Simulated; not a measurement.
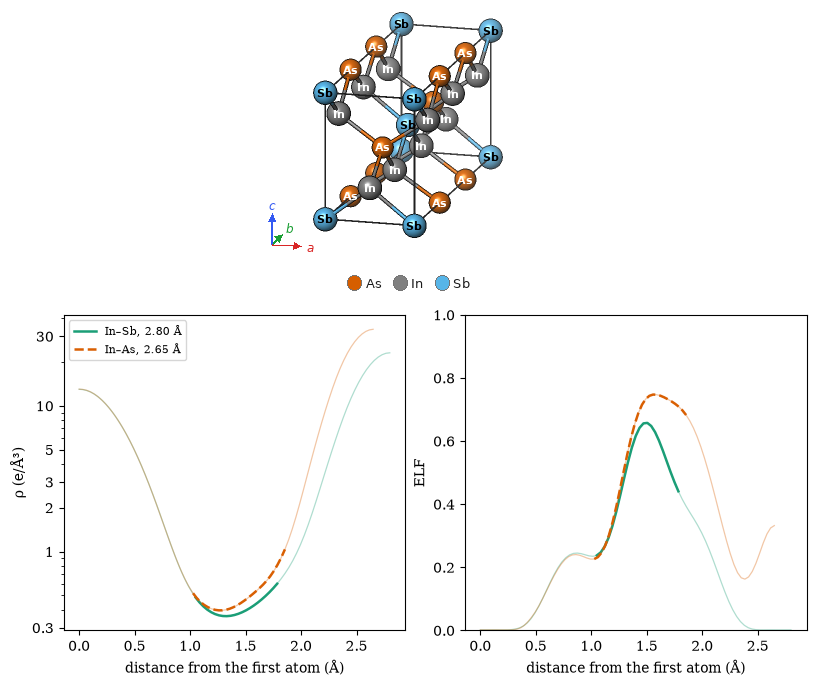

The picture shows: In3SbAs2. Valence pseudo-density and electron localisation function along straight lines between neighbouring atoms. Thin, pale parts lie inside the atomic spheres. The structure is drawn too.

Space group Imm2; started from the ordered alloy on zincblende lattice prototype, which need not be the ambient phase.

These are results of DFT, PBE with spin-orbit coupling, plane waves, PAW, not measurements.

In a PAW calculation such maps are meaningful between the atoms, not at the nuclei.

What can be read from the curves?

In–Sb (2.80 Å): ρ at the midpoint is about 0.37 e/Å³; the ELF peaks at about 0.65 between the atoms.
In–As (2.65 Å): ρ at the midpoint is about 0.4 e/Å³; the ELF peaks at about 0.75 between the atoms.

Run time: the run behind this (6 atoms in its input) took 2.9 min on 4 threads of Arm Neoverse V2, with a peak memory of 3.3 GiB. The host was shared, and the program was a development build.
